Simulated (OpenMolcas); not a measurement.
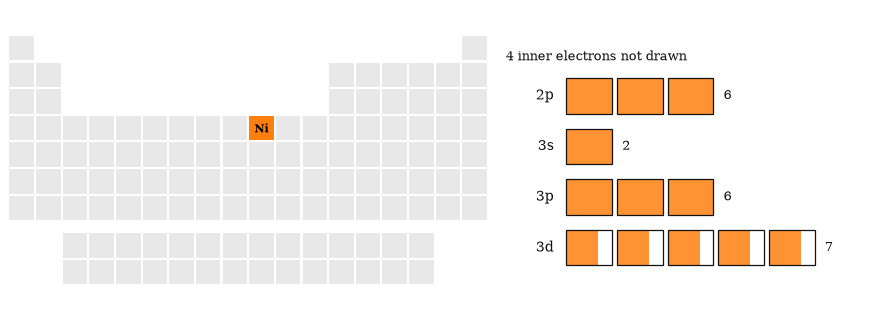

Left, the place of nickel in the periodic table; right, the outer shells of the leading configuration of the lowest level: a box for each of the 2l + 1 orbitals, shaded by the share of the shell that is filled, with the electron count at the right.

## Run report: Ni³⁺ complex, multiconfigurational calculation (part 1 of 2)

Ni³⁺ with 6 ligands (F; octahedron, 2.027 Å), embedded in KZnF3 by model potentials and point charges, whose field is part of the energies. Computed at this level: state-averaged CASSCF, active space 7 electrons in the shell 3d, basis ANO-RCC-VTZP on the metal and ANO-RCC-VDZP on the ligands, DKH2 scalar Hamiltonian, spin-orbit coupling by RASSI with atomic mean-field integrals (OpenMolcas).

### The input
```
&GATEWAY
Basis set
Ni.ANO-RCC-VTZP.
Ni1 0.0 0.0 0.0 Angstrom
End of basis
Basis set
F.ANO-RCC-VDZP.
L1 2.027000 0.000000 0.000000 Angstrom
L2 0.000000 2.027000 0.000000 Angstrom
L3 0.000000 0.000000 2.027000 Angstrom
End of basis
Basis set
Zn.EMB-AIMP.Lopez-Moraza.11s8p.1s1p.ECP.KZnF3.
PseudoCharge
* 3 symmetry-unique lattice sites within 7.6 angstrom
End of basis
Basis set
K.EMB-AIMP.Lopez-Moraza.0s.0s.ECP.KZnF3.
PseudoCharge
* 16 symmetry-unique lattice sites within 7.6 angstrom
End of basis
Basis set
Zn.EMB-AIMP.Lopez-Moraza.0s.0s.ECP.KZnF3.
PseudoCharge
* 10 symmetry-unique lattice sites within 7.6 angstrom
End of basis
Basis set
F.EMB-AIMP.Lopez-Moraza.0s.0s.ECP.KZnF3.
PseudoCharge
* 39 symmetry-unique lattice sites within 7.6 angstrom
End of basis
Symmetry
XYZ
AngMom=0.0 0.0 0.0
AMFI
RICD
XField
1521 Angstrom 0
* Evjen-weighted lattice charges
&SEWARD
&RASSCF
FileOrb=start.orb
Symmetry=1
Spin=4
nActEl=7 0 0
Inactive=18 21
Ras2=5 0
CIRoot=10 10 1
SDav=10
CIMx=300
Iter=150 100
PrWF=0.3
OrbListing=Nothing
MaxOrb=0
LevShft=1.0
>>> COPY $Project.JobIph JOB001
&RASSCF
FileOrb=start.orb
Symmetry=1
Spin=2
nActEl=7 0 0
Inactive=18 21
Ras2=5 0
CIRoot=40 40 1
SDav=40
CIMx=300
Iter=150 100
PrWF=0.3
OrbListing=Nothing
MaxOrb=0
LevShft=1.0
>>> COPY $Project.JobIph JOB002
&RASSI
NrOfJobIphs=2 10 40
1 2 3 4 5 6 7 8 9 10
1 2 3 4 5 6 7 8 9 10 11 12 13 14 15 16 17 18 19 20 21 22 23 24 25 26 27
28 29 30 31 32 33 34 35 36 37 38 39 40
IphNames
JOB001
JOB002
EJob
SpinOrbit
DIPRint=1.0
SOCoupling=1000.0
Subsets=2
Property=9
'ANGMOM' 1 'ANGMOM' 2 'ANGMOM' 3 'MLTPL  1' 1 'MLTPL  1' 2 'MLTPL  1' 3
'AMFI' 1 'AMFI' 2 'AMFI' 3
SOProperty=3
'ANGMOM' 1 'ANGMOM' 2 'ANGMOM' 3
```

The file start.orb holds starting orbitals from an earlier step. A driver script formed the levels outside the program, from RASSI's spin-orbit matrix and the active-space energies, averaged over the components of each term or state.

Run as:
```bash
OMP_NUM_THREADS=1 MOLCAS_MEM=2457 MOLCAS_PROJECT=a pymolcas a.inp > a.log  # once for each step of the input, in one work folder
```

### Log (extracts)
```
--- SEWARD ---
Basis set label: NI.ANO-RCC...6S5P3D2F1G.

      Electronic valence basis set:
      ------------------
      Associated Effective Charge  28.000000 au
      Associated Actual Charge     28.000000 au
      Nuclear Model: Point charge

      Shell  nPrim  nBasis  Cartesian Spherical Contaminant
         s      21       6        X
         p      15       5        X
         d      10       3                 X
         f       6       2                 X
         g       4       1                 X
                  Relativistic Douglas-Kroll-Hess integrals:
                    - DKH order of Hamiltonian: 2
                    - DKH order of Properties : 0
                  Atomic mean-field integrals
--- RASSCF ---
Wave function specifications:
      -----------------------------

      Number of closed shell electrons          78
      Number of electrons in active shells       7
      Max number of holes in RAS1 space          0
      Max nr of electrons in RAS3 space          0
      Number of inactive orbitals               39
      Number of active orbitals                  5
      Number of secondary orbitals             123
      Spin quantum number                      1.5
      State symmetry                             1
Orbital specifications:
      -----------------------

      Symmetry species                           1   2
                                                ag  au
      Frozen orbitals                            0   0
      Inactive orbitals                         18  21
      Active orbitals                            5   0
      RAS1 orbitals                              0   0
      RAS2 orbitals                              5   0
      RAS3 orbitals                              0   0
      Secondary orbitals                        61  62
      Deleted orbitals                           0   0
      Number of basis functions                 84  83
      Number of CSFs                            10
      Number of root(s) required                10
      Iter CI   SX   CI       RASSCF       Energy    max ROT     max BLB   max BLB  Level Ln srch  Step   QN
          iter iter root      energy       change     param      element    value   shift minimum  type update
 Nr of preliminary CI iterations:   1
      Total energies have been shifted. Add                -2000.00 au
        1   1   12    0  -116.91232448    0.00E+00  -8.74E-02   23  29 1  6.05E-01*  1.82   0.00    SX    NO
        2   1   13    0  -117.89498470   -9.83E-01* -6.01E-02    9  22 2  1.72E-01*  1.34   0.00    SX    NO
        3   1   12    0  -118.08366294   -1.89E-01* -4.29E-02    9  22 2  8.88E-02*  1.21   0.00    SX    NO
        4   1   12    0  -118.11734406   -3.37E-02* -2.34E-02   21  24 2  4.96E-02*  1.14   0.00    SX    NO
        5   1   11    0  -118.12678464   -9.44E-03* -2.52E-02   21  24 2  3.03E-02*  1.11   2.22    LS   YES
        6   1   11    0  -118.13086488   -4.08E-03*  6.88E-03    5  33 2 -1.41E-02*  1.08   1.14    QN   YES
        7   1   11    0  -118.13185211   -9.87E-04*  4.85E-03   19  25 1 -5.93E-03*  1.08   1.72    LS   YES
        8   1   10    0  -118.13206331   -2.11E-04*  2.26E-03   20  26 1 -6.46E-03*  1.07   1.03    QN   YES
        9   1   10    0  -118.13221716   -1.54E-04* -1.44E-03   23  29 1  1.90E-03*  1.08   1.17    QN   YES
       10   1    9    0  -118.13224811   -3.09E-05* -8.21E-04   23  29 1  8.07E-04*  1.08   1.27    QN   YES
       11   1    8    0  -118.13225451   -6.39E-06* -3.99E-04   20  26 1  3.35E-04*  1.08   1.38    QN   YES
       12   1    7    0  -118.13225560   -1.09E-06* -1.22E-04    4  22 2 -1.01E-04*  1.08   1.22    QN   YES
       13   1    7    0  -118.13225570   -1.09E-07* -1.83E-04   23  29 1 -3.56E-05   1.08   2.50    LS   YES
       14   1    7    0  -118.13225561    9.79E-08* -1.02E-04    4  22 2  1.36E-04*  1.08   0.20    LS   YES
       15   1    7    0  -118.13225570   -9.53E-08* -3.93E-05    4  32 2 -5.70E-05   1.08   1.42    QN   YES
       16   1    6    0  -118.13225572   -1.96E-08*  1.04E-05    6  34 2 -1.42E-05   1.08   1.19    QN   YES
       17   1    5    0  -118.13225572   -1.79E-09  -7.18E-06   11  24 2 -5.85E-06   1.08   2.50    QN   YES
      Convergence after 17 iterations
       18   1    5    0  -118.13225572   -3.41E-10  -7.18E-06   23  29 1  2.30E-06   1.08   2.50    QN   YES
      Natural orbitals and occupation numbers for root  1
      sym 1:   1.885004   1.114996   1.114996   1.885004   1.000000
      Natural orbitals and occupation numbers for root  2
      sym 1:   1.884942   1.884942   1.000000   1.115058   1.115058
      Natural orbitals and occupation numbers for root  3
      sym 1:   1.114977   1.885023   1.000000   1.885023   1.114977
::    RASSCF root number  1 Total energy:  -2118.18192421
::    RASSCF root number  2 Total energy:  -2118.18192421
::    RASSCF root number  3 Total energy:  -2118.18192421
::    RASSCF root number  4 Total energy:  -2118.15269519
::    RASSCF root number  5 Total energy:  -2118.15269519
::    RASSCF root number  6 Total energy:  -2118.15269519
::    RASSCF root number  7 Total energy:  -2118.11758236
::    RASSCF root number  8 Total energy:  -2118.06703889
::    RASSCF root number  9 Total energy:  -2118.06703889
::    RASSCF root number 10 Total energy:  -2118.06703889
--- RASSCF ---
Wave function specifications:
      -----------------------------

      Number of closed shell electrons          78
      Number of electrons in active shells       7
      Max number of holes in RAS1 space          0
      Max nr of electrons in RAS3 space          0
      Number of inactive orbitals               39
      Number of active orbitals                  5
      Number of secondary orbitals             123
      Spin quantum number                      0.5
      State symmetry                             1
Orbital specifications:
      -----------------------

      Symmetry species                           1   2
                                                ag  au
      Frozen orbitals                            0   0
      Inactive orbitals                         18  21
      Active orbitals                            5   0
      RAS1 orbitals                              0   0
      RAS2 orbitals                              5   0
      RAS3 orbitals                              0   0
      Secondary orbitals                        61  62
      Deleted orbitals                           0   0
      Number of basis functions                 84  83
      Number of CSFs                            40
      Number of root(s) required                40
      Iter CI   SX   CI       RASSCF       Energy    max ROT     max BLB   max BLB  Level Ln srch  Step   QN
          iter iter root      energy       change     param      element    value   shift minimum  type update
 Nr of preliminary CI iterations:   1
      Total energies have been shifted. Add                -2000.00 au
        1   1   10    0  -117.99974993    0.00E+00  -1.61E-02   20  26 1 -1.71E-02*  1.09   0.00    SX    NO
        2   1   10    0  -118.00108990   -1.34E-03*  1.19E-02   11  23 1 -7.83E-03*  1.09   0.00    SX    NO
        3   1   10    0  -118.00165915   -5.69E-04* -7.62E-03   20  26 1 -5.37E-03*  1.09   0.00    SX    NO
        4   1    9    0  -118.00191979   -2.61E-04* -5.40E-03   11  23 1 -3.55E-03*  1.08   0.00    SX    NO
        5   1    9    0  -118.00204247   -1.23E-04* -7.87E-03   11  23 1 -2.36E-03*  1.08   2.50    LS   YES
        6   1    9    0  -118.00213951   -9.70E-05* -3.87E-03    8  32 2  1.63E-03*  1.08   1.50    LS   YES
        7   1    9    0  -118.00215161   -1.21E-05*  3.53E-04    8  32 2  2.26E-03*  1.08   1.01    QN   YES
        8   1    8    0  -118.00215574   -4.13E-06* -1.90E-04   20  26 1  7.53E-04*  1.08   0.84    QN   YES
        9   1    7    0  -118.00215683   -1.09E-06* -2.85E-04   10  24 1 -4.89E-04*  1.08   2.50    LS   YES
       10   1    8    0  -118.00215687   -4.05E-08* -1.47E-04    8  32 2  6.82E-04*  1.08   0.52    SX   YES
       11   1    7    0  -118.00215723   -3.60E-07*  7.95E-05    8  32 2 -3.66E-04*  1.08   0.72    QN   YES
       12   1    6    0  -118.00215732   -8.89E-08*  3.26E-05   10  24 1 -5.06E-05   1.08   1.16    QN   YES
       13   1    6    0  -118.00215732   -4.05E-10   3.61E-05   10  24 1 -2.24E-05   1.08   0.28    QN   YES
      Convergence after 13 iterations
       14   1    6    0  -118.00215733   -4.77E-09   3.61E-05    7  34 2  1.18E-05   1.08   0.28    QN   YES
      Natural orbitals and occupation numbers for root  1
      sym 1:   1.961409   1.920515   1.017200   1.944215   0.156661
      Natural orbitals and occupation numbers for root  2
      sym 1:   1.922683   1.963578   0.156661   1.939878   1.017200
      Natural orbitals and occupation numbers for root  3
      sym 1:   1.822242   1.164279   1.625554   1.822257   0.565667
::    RASSCF root number  1 Total energy:  -2118.10865608
::    RASSCF root number  2 Total energy:  -2118.10865608
::    RASSCF root number  3 Total energy:  -2118.08479686
::    RASSCF root number  4 Total energy:  -2118.08479686
::    RASSCF root number  5 Total energy:  -2118.08479686
::    RASSCF root number  6 Total energy:  -2118.08237175
::    RASSCF root number  7 Total energy:  -2118.08237175
::    RASSCF root number  8 Total energy:  -2118.08237175
::    RASSCF root number  9 Total energy:  -2118.05817505
::    RASSCF root number 10 Total energy:  -2118.05721394
::    RASSCF root number 11 Total energy:  -2118.05721394
::    RASSCF root number 12 Total energy:  -2118.05721394
::    RASSCF root number 13 Total energy:  -2118.04426786
::    RASSCF root number 14 Total energy:  -2118.04426786
::    RASSCF root number 15 Total energy:  -2118.04426786
::    RASSCF root number 16 Total energy:  -2118.03599881
::    RASSCF root number 17 Total energy:  -2118.03599880
::    RASSCF root number 18 Total energy:  -2118.03599880
::    RASSCF root number 19 Total energy:  -2118.02477710
::    RASSCF root number 20 Total energy:  -2118.02477710
::    RASSCF root number 21 Total energy:  -2118.01012971
::    RASSCF root number 22 Total energy:  -2118.01012971
::    RASSCF root number 23 Total energy:  -2118.01012971
::    RASSCF root number 24 Total energy:  -2118.00839877
::    RASSCF root number 25 Total energy:  -2118.00839877
::    RASSCF root number 26 Total energy:  -2118.00839877
::    RASSCF root number 27 Total energy:  -2118.00675263
::    RASSCF root number 28 Total energy:  -2118.00675263
::    RASSCF root number 29 Total energy:  -2117.95383409
::    RASSCF root number 30 Total energy:  -2117.95383409
```

(Continued in part 2.) Outcome of the run: converged.

The OpenMolcas run behind this (15 atoms in its input) took 22 s on one thread of AMD EPYC 9R45 (Zen 5). The host was shared with other jobs.
